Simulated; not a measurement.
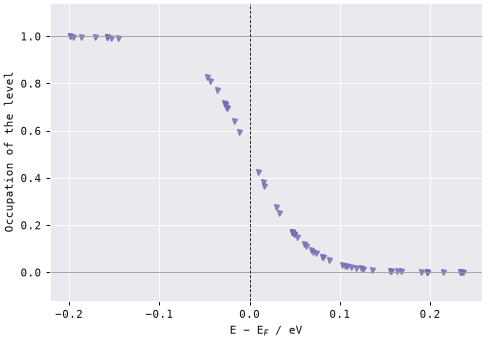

Occupations of the one-electron levels of the k mesh against their energy, from a run on SnGe$_{2}$O$_{3}$, space group Immm, 6 atoms in the cell, NaPr2Se3-71 type type, with the program.

Which smearing scheme was used (Fermi-Dirac, Gaussian, Methfessel-Paxton or cold), and about what width?

Fermi-Dirac smearing with a width of 0.03 eV. The occupations stay between 0 and 1 and have long exponential tails; the slope at the Fermi level is 1/(4 × width).

Run time: the r2SCAN+rVV10 single point behind this took 69 s (wall time) on 2 threads of Intel Xeon Platinum 8488C (Sapphire Rapids). Shared host; development build.
